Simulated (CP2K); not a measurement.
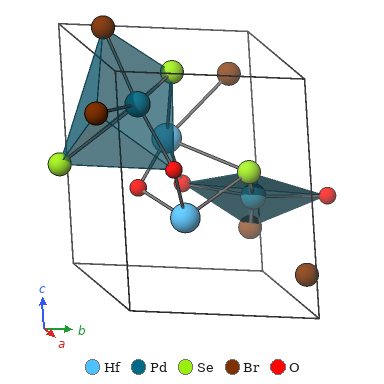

System: Hf₂Pd₂Se₂Br₂O₃, space group P1 (No. 1) (cell built by us, not taken from a database). The picture shows the conventional cell.

Starting cell:
```yaml
crystal:
  lattice:
    - [5.76069, 0.00000, 0.00000]
    - [-0.52248, 5.84719, 0.00000]
    - [-1.48845, -0.88663, 6.65037]
  atoms:
    - { symbol: Hf, position: [0.74540, 0.39602, 0.34989] }
    - { symbol: Hf, position: [0.28763, 0.45322, 0.59401] }
    - { symbol: Pd, position: [0.90854, 0.13294, 0.84849] }
    - { symbol: Pd, position: [0.25249, 0.90323, 0.35874] }
    - { symbol: Se, position: [0.63469, 0.40355, 0.93716] }
    - { symbol: Se, position: [0.62597, 0.78174, 0.53023] }
    - { symbol: Br, position: [0.85273, 0.99089, 0.15355] }
    - { symbol: Br, position: [0.22526, 0.82084, 0.86223] }
    - { symbol: O, position: [0.96040, 0.28925, 0.59026] }
    - { symbol: O, position: [0.43233, 0.24524, 0.40864] }
    - { symbol: O, position: [0.07457, 0.58308, 0.36682] }
```

How it was computed, with CP2K 2026.2: DFT in Gaussian orbitals with a plane-wave density, no spin polarisation; energies at scaled volumes of the given cell, shape and fractions fixed, counted from the fit's minimum, third-order Birch-Murnaghan fit. Level: PBE.

```tsv
setting	value
k mesh	5×5×4
occupations	Fermi–Dirac
smearing width	0.05 eV
potentials	GTH PBE with UZH TZVP basis
density cutoff	8163 eV
program settings	ngrids 5, basis sets Hf TZVP-MOLOPT-PBE-GTH-q12, basis sets Pd TZVP-MOLOPT-PBE-GTH-q18, basis sets Se TZVP-MOLOPT-PBE-GTH-q6, basis sets Br TZVP-MOLOPT-PBE-GTH-q7
```

Describe the result: the energy against volume. The volume takes the values 19.14, 19.55, 19.96, 20.36, 20.77, 21.18, 21.59 Å³/atom.

A third-order Birch–Murnaghan fit gives V0 = 20.24 Å³/atom, B0 = 101 GPa and B′ = 4.6. The energy is 20.85 meV/atom at volume 19.14 Å³/atom and 24.97 meV/atom at 21.59 Å³/atom; the lowest computed point is at volume 20.36 Å³/atom (0.23 meV/atom).

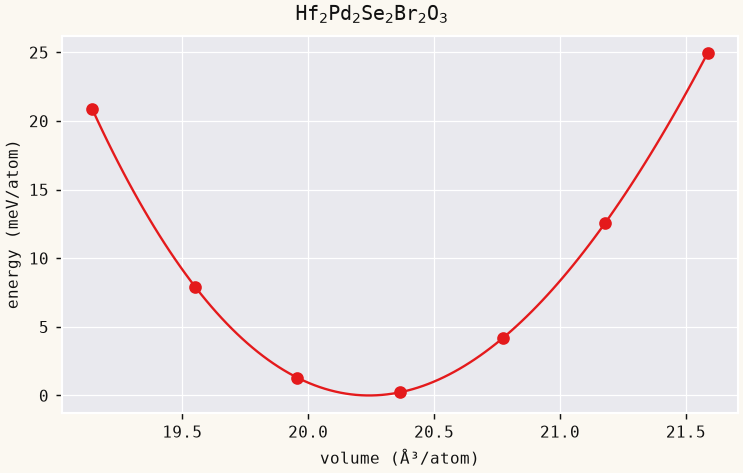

Limits of the calculation: shape and atomic fractions are frozen while scaling, which makes layered, chain and framework solids too stiff.

The PBE equation of state behind this (11 atoms in its input) took 4.9 min on 6 threads of Arm Neoverse V2. The host was shared with other jobs, which can slow a run.
